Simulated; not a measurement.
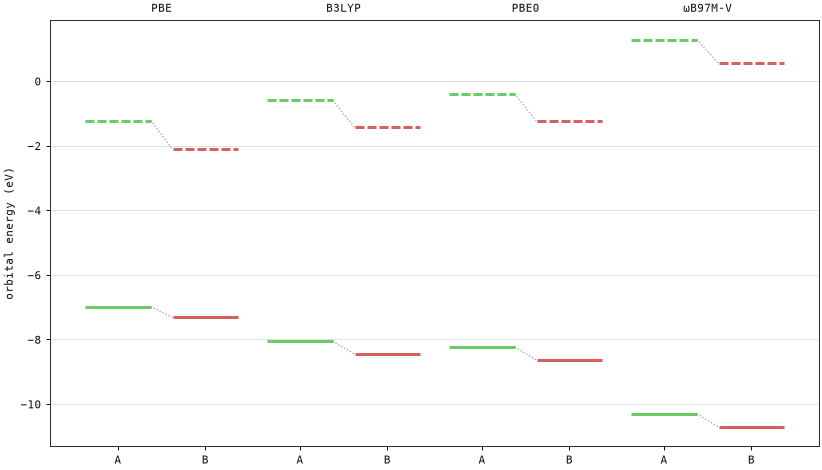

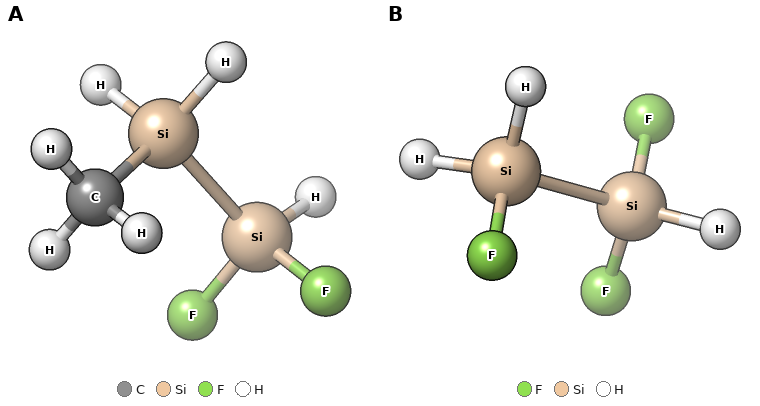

One change: A, CH₆F₂Si₂ (SMILES C[SiH2][SiH](F)F), becomes B, Si₂H₃F₃ (SMILES F[SiH2][SiH](F)F). CH₃ on Si is replaced by F. HOMO (solid) and LUMO (dashed) computed in def2-TZVPP at PBE0-D4/def2-TZVP geometries, both minima by their frequencies, gas phase. Empty levels above zero depend strongly on the basis.

### What does the change do to HOMO and LUMO?

PBE: the HOMO falls by 0.34 eV, the LUMO falls by 0.88 eV, and the separation goes from 5.76 to 5.22 eV. B3LYP: the HOMO falls by 0.40 eV, the LUMO falls by 0.84 eV, and the separation goes from 7.46 to 7.02 eV. PBE0: the HOMO falls by 0.40 eV, the LUMO falls by 0.85 eV, and the separation goes from 7.84 to 7.40 eV. ωB97M-V: the HOMO falls by 0.41 eV, the LUMO falls by 0.73 eV, and the separation goes from 11.58 to 11.26 eV.

### Do the functionals agree on the effect?

They agree on the direction for both levels; the HOMO shift lies between −0.41 and −0.34 eV and the LUMO shift between −0.88 and −0.73 eV, while the separations themselves differ by up to 6.0 eV between functionals.

Caveats: one conformer of each flexible molecule.
